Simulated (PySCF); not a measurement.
# C$_{5}$H$_{8}$O$_{2}$: single-point calculation

C$_{5}$H$_{8}$O$_{2}$, computed with wB97M-V/6-31G*, RKS (PySCF 2.14.0).

The geometry comes from this level: GFN2-xTB.

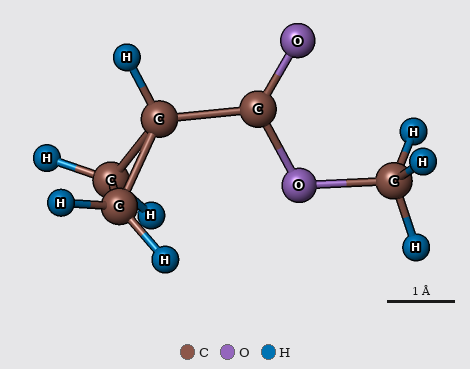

*The input geometry (ball-and-stick view, seen at a tilt).*

### Results in brief

| quantity | value |
| --- | --- |
| outcome | converged |
| total energy | −345.631857 hartree |
| basis functions | 114 |
| HOMO | −9.83 eV |
| LUMO | 3.06 eV |
| dipole moment | 2.11 D |
| hardware | 1 thread of Intel Xeon @ 2.70GHz, 189 GiB of memory available, shared host |
| wall time | 5.4 min |
| peak memory | 0.73 GiB |

### Input (calc.py)
```python
from pyscf import gto, dft

mol = gto.M(
    atom='''
C     -0.731080    -0.767510     2.244900
O     -0.379030    -0.127500     1.028660
C      0.141670    -0.923110     0.079060
O      0.306280    -2.107610     0.230490
C      0.485850    -0.185190    -1.157960
C     -0.367340     0.976680    -1.604440
C      0.995430     1.232720    -1.070800
H     -1.119870     0.010260     2.897180
H      0.145180    -1.241900     2.691810
H     -1.488770    -1.533240     2.065830
H      0.904500    -0.833460    -1.916350
H     -1.211860     1.233650    -0.984630
H     -0.543330     1.082670    -2.663990
H      1.082010     1.664210    -0.086060
H      1.780370     1.519320    -1.753710
''',
    max_memory=1860,
    spin=0,
    basis='6-31g*',
    verbose=3,
)

calc0 = dft.RKS(mol)
calc0.xc = 'wb97m-v'
calc0.grids.level = 5
calc0.conv_tol = 1e-10
calc0.nlcgrids.level = 1
calc0.kernel()
if not calc0.converged:
    calc0 = calc0.newton().run(calc0.mo_coeff, calc0.mo_occ)

energy = calc0.e_tot
print('E = %.10f Eh' % energy)
```

Run as:
```bash
OMP_NUM_THREADS=1 python calc.py
```

### Output
```
converged SCF energy = -345.631857127615
E = -345.6318571276 Eh
```

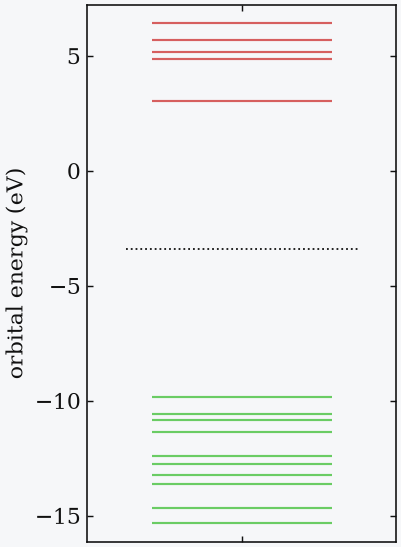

*Orbital energies near the frontier; the dotted line parts filled from empty levels, and levels within 0.02 eV of each other stand side by side.*

Highest filled −9.83 eV, lowest empty 3.06 eV, 12.89 eV apart.
